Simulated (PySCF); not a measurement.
Run report: C3H3F3, geometry relaxation

The run: geometry relaxation of C3H3F3 (3,3,3-trifluoropropene), SMILES C=CC(F)(F)F. Method and program: PBE0-D3(BJ)/def2-SVP geometry optimisation, gas phase (PySCF 2.14.0).

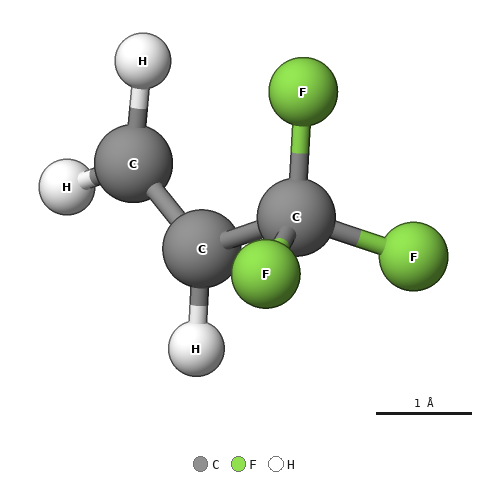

*The input geometry (ball-and-stick view, seen at a tilt).*

**Results in brief**

| quantity | value |
| --- | --- |
| outcome | converged |
| total energy | −414.908048 hartree |
| dipole moment | 2.24 D |
| point group | Cs |
| hardware | 1 CPU thread, shared host |
| wall time | 37 s |
| peak memory | 0.41 GiB |

**The input**
```
{"job": {"xc": "PBE0", "basis": "def2-SVP", "d3": "d3bj", "grid": 1, "shake": 0.01, "kind": "geom"}, "charge": 0, "multiplicity": 1}
C      1.366760     0.277370    -0.311250
C      0.337780    -0.497120    -0.001210
C     -1.075590     0.000550     0.199350
F     -1.153610     1.327060     0.039510
F     -1.924210    -0.584560    -0.653270
F     -1.508790    -0.271410     1.442930
H      2.349630    -0.085100    -0.458040
H      1.225320     1.369710    -0.446400
H      0.440510    -1.553670     0.154640
```

The first line tells a small driver script what to run in PySCF; the rest is the geometry in Å.

Run as:
```bash
OMP_NUM_THREADS=1 python <driver script> task.json out
```

**Output**
```
step   0  E = -414.90607552  max force = 0.028924
step   1  E = -414.90747052  max force = 0.008536
step   2  E = -414.90767710  max force = 0.004483
step   3  E = -414.90778014  max force = 0.004751
step   4  E = -414.90791382  max force = 0.001213
step   5  E = -414.90794604  max force = 0.000616
step   6  E = -414.90797527  max force = 0.000723
step   7  E = -414.90802653  max force = 0.002107
step   8  E = -414.90804318  max force = 0.001440
step   9  E = -414.90804769  max force = 0.000389
optimisation converged
```

**Trajectory as extended XYZ (Å, eV, eV/Å), 10 frames, from step=0 to step=9**
```
9
Properties=species:S:1:pos:R:3:forces:R:3 step=0 energy=-11290.16938
C     1.3668    0.2774   -0.3113   -1.2429   1.4873  -0.0350
C     0.3378   -0.4971   -0.0012   -0.6739   0.4167   0.1103
C    -1.0756    0.0006    0.1993    0.5607   0.2132   0.2299
F    -1.1536    1.3271    0.0395   -0.1842  -0.2195  -0.1144
F    -1.9242   -0.5846   -0.6533    0.1180   0.1562   0.1192
F    -1.5088   -0.2714    1.4429    0.0825  -0.0617  -0.3256
H     2.3496   -0.0851   -0.4580    1.2049  -0.6545  -0.0993
H     1.2253    1.3697   -0.4464    0.0257  -0.5248   0.0618
H     0.4405   -1.5537    0.1546    0.1092  -0.8131   0.0531
9
Properties=species:S:1:pos:R:3:forces:R:3 step=1 energy=-11290.20734
C     1.3555    0.4186   -0.1244    0.2459  -0.1166  -0.1075
C     0.3683   -0.4487    0.0621   -0.0649  -0.1577   0.0656
C    -1.0774   -0.0761    0.0843   -0.1302  -0.2101  -0.4389
F    -1.2904    1.2344    0.1214    0.0936   0.2102   0.1224
F    -1.6830   -0.5389   -1.0245    0.0123  -0.0148   0.0578
F    -1.7075   -0.6315    1.1185   -0.0047   0.0112   0.2060
H     2.3954    0.0718   -0.1984   -0.1916   0.1258   0.0914
H     1.1579    1.4848   -0.2453    0.0023   0.0785   0.0244
H     0.5392   -1.5260    0.1691    0.0372   0.0735  -0.0210
9
Properties=species:S:1:pos:R:3:forces:R:3 step=2 energy=-11290.21296
C     1.3371    0.4084   -0.1330    0.1463  -0.0162   0.0730
C     0.3691   -0.4849    0.0431   -0.0048   0.1489  -0.0532
C    -1.0682   -0.0789    0.0721   -0.0137  -0.2305  -0.1628
F    -1.2240    1.2429    0.1167   -0.0808   0.0472  -0.0425
F    -1.7088   -0.5312   -1.0203    0.0135   0.1001   0.1829
F    -1.6891   -0.5983    1.1339   -0.0744  -0.0241   0.0374
H     2.3896    0.1171   -0.1669   -0.0187  -0.0369  -0.0124
H     1.1047    1.4719   -0.2351    0.0125  -0.0218  -0.0053
H     0.5476   -1.5588    0.1524    0.0199   0.0334  -0.0171
9
Properties=species:S:1:pos:R:3:forces:R:3 step=3 energy=-11290.21577
C     1.3583    0.4126   -0.1335   -0.2443   0.1461   0.1233
C     0.3643   -0.4567    0.0265    0.0337  -0.1123  -0.0389
C    -1.0854   -0.0858    0.0657    0.0771   0.0875  -0.0355
F    -1.2680    1.2348    0.1106   -0.0344   0.0159  -0.0822
F    -1.7362   -0.5541   -1.0106    0.0837   0.0638   0.1607
F    -1.6806   -0.6092    1.1428    0.0080  -0.0485  -0.0518
H     2.3995    0.0912   -0.1440    0.0641  -0.0715  -0.0444
H     1.1591    1.4840   -0.2293    0.0009  -0.0201  -0.0182
H     0.5470   -1.5285    0.1348    0.0112  -0.0608  -0.0130
9
Properties=species:S:1:pos:R:3:forces:R:3 step=4 energy=-11290.21941
C     1.3502    0.4188   -0.1231    0.0007  -0.0377   0.0300
C     0.3676   -0.4628    0.0304   -0.0624   0.0326  -0.0077
C    -1.0786   -0.0836    0.0668   -0.0364  -0.0206  -0.0432
F    -1.2646    1.2368    0.1013    0.0313   0.0073   0.0109
F    -1.7264   -0.5512   -1.0083    0.0278  -0.0140  -0.0053
F    -1.6820   -0.6090    1.1380    0.0109   0.0107   0.0390
H     2.3896    0.0863   -0.1550    0.0359   0.0400  -0.0032
H     1.1488    1.4890   -0.2178   -0.0060  -0.0152   0.0034
H     0.5534   -1.5360    0.1306   -0.0018  -0.0032  -0.0238
9
Properties=species:S:1:pos:R:3:forces:R:3 step=5 energy=-11290.22028
C     1.3487    0.4156   -0.1158    0.0140   0.0162  -0.0027
C     0.3666   -0.4682    0.0279    0.0317  -0.0054  -0.0001
C    -1.0772   -0.0842    0.0642   -0.0092  -0.0121  -0.0128
F    -1.2559    1.2375    0.0936   -0.0012  -0.0009   0.0121
F    -1.7255   -0.5536   -1.0087   -0.0060  -0.0186  -0.0100
F    -1.6805   -0.6026    1.1393   -0.0041   0.0181   0.0141
H     2.3948    0.1025   -0.1540   -0.0185  -0.0170   0.0162
H     1.1360    1.4837   -0.2041   -0.0005   0.0174   0.0067
H     0.5510   -1.5424    0.1203   -0.0061   0.0023  -0.0236
9
Properties=species:S:1:pos:R:3:forces:R:3 step=6 energy=-11290.22108
C     1.3480    0.4189   -0.1090    0.0079   0.0077   0.0094
C     0.3666   -0.4680    0.0205    0.0277  -0.0022  -0.0032
C    -1.0778   -0.0869    0.0592    0.0207   0.0198   0.0372
F    -1.2562    1.2354    0.0836   -0.0186  -0.0127  -0.0150
F    -1.7293   -0.5640   -1.0075   -0.0165  -0.0097  -0.0029
F    -1.6752   -0.5974    1.1421   -0.0100   0.0029  -0.0152
H     2.3938    0.1050   -0.1423   -0.0085  -0.0083   0.0049
H     1.1356    1.4882   -0.1859    0.0003   0.0036   0.0053
H     0.5526   -1.5428    0.1020   -0.0031  -0.0011  -0.0206
9
Properties=species:S:1:pos:R:3:forces:R:3 step=7 energy=-11290.22247
C     1.3482    0.4284   -0.0824   -0.0116   0.0045   0.0187
C     0.3683   -0.4658    0.0007    0.0040  -0.0022   0.0007
C    -1.0789   -0.0940    0.0449    0.0307   0.0668   0.1083
F    -1.2664    1.2281    0.0458   -0.0069  -0.0346  -0.0338
F    -1.7369   -0.5980   -1.0032   -0.0236  -0.0155  -0.0425
F    -1.6639   -0.5840    1.1454    0.0079  -0.0086  -0.0340
H     2.3943    0.1158   -0.1111    0.0024   0.0002  -0.0068
H     1.1348    1.4998   -0.1205    0.0002  -0.0069  -0.0004
H     0.5585   -1.5420    0.0432   -0.0031  -0.0038  -0.0104
9
Properties=species:S:1:pos:R:3:forces:R:3 step=8 energy=-11290.22293
C     1.3473    0.4348   -0.0618    0.0001  -0.0063   0.0024
C     0.3696   -0.4638   -0.0078    0.0017  -0.0072   0.0028
C    -1.0788   -0.0981    0.0363    0.0296   0.0480   0.0741
F    -1.2732    1.2225    0.0187   -0.0093  -0.0262  -0.0142
F    -1.7348   -0.6196   -1.0048   -0.0251  -0.0138  -0.0286
F    -1.6595   -0.5772    1.1439    0.0016   0.0022  -0.0363
H     2.3941    0.1243   -0.0934   -0.0005   0.0082   0.0008
H     1.1315    1.5062   -0.0761    0.0001  -0.0046   0.0001
H     0.5618   -1.5405    0.0079    0.0017  -0.0003  -0.0010
9
Properties=species:S:1:pos:R:3:forces:R:3 step=9 energy=-11290.22305
C     1.3471    0.4368   -0.0530    0.0019  -0.0006   0.0004
C     0.3709   -0.4639   -0.0087   -0.0059   0.0005   0.0001
C    -1.0781   -0.0994    0.0323   -0.0019   0.0099   0.0200
F    -1.2762    1.2199    0.0078    0.0046  -0.0034  -0.0060
F    -1.7316   -0.6269   -1.0087   -0.0026  -0.0061  -0.0148
F    -1.6614   -0.5754    1.1391    0.0032  -0.0030  -0.0068
H     2.3950    0.1301   -0.0837   -0.0008   0.0019   0.0021
H     1.1285    1.5076   -0.0608    0.0001  -0.0004   0.0003
H     0.5640   -1.5405   -0.0014    0.0014   0.0012   0.0046
```

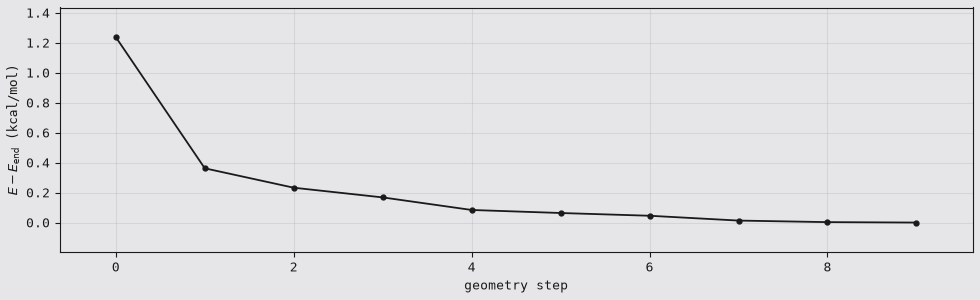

*Progress of the relaxation, step by step (steps are counted from 0).*

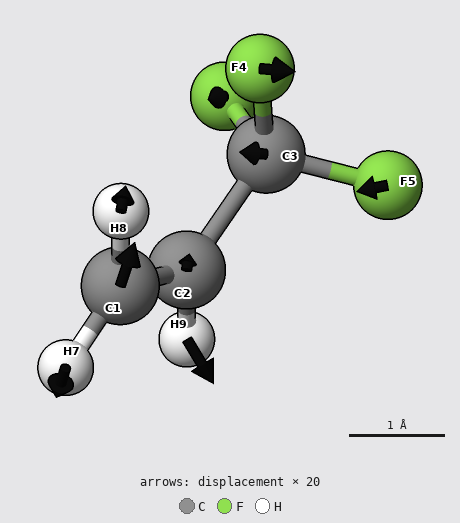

*The starting structure with the displacements as black arrows, magnified 20 times (ball-and-stick view, seen at a tilt). The two geometries are laid on each other by the best rigid fit.*

After 9 geometry steps the energy has fallen by 1.24 kcal/mol. Largest force component: 1.5 eV/Å at the start, 0.02 eV/Å at the end. H9 moves most after the best rigid fit: 0.028 Å. By element the largest moves are H 0.028 Å, C 0.026 Å, F 0.020 Å. Distances before and after: C1–H7 1.058 → 1.092 Å, C2–H9 1.073 → 1.094 Å, C2–C3 1.512 → 1.495 Å, C1–H8 1.110 → 1.093 Å. Among the angles that change: C2–C1–H7 123.6° → 121.0°. (Atoms are counted from 1 in the order of the input.)

Hardware used: one thread of Intel Xeon Platinum 8375C. The machine was shared with other jobs.
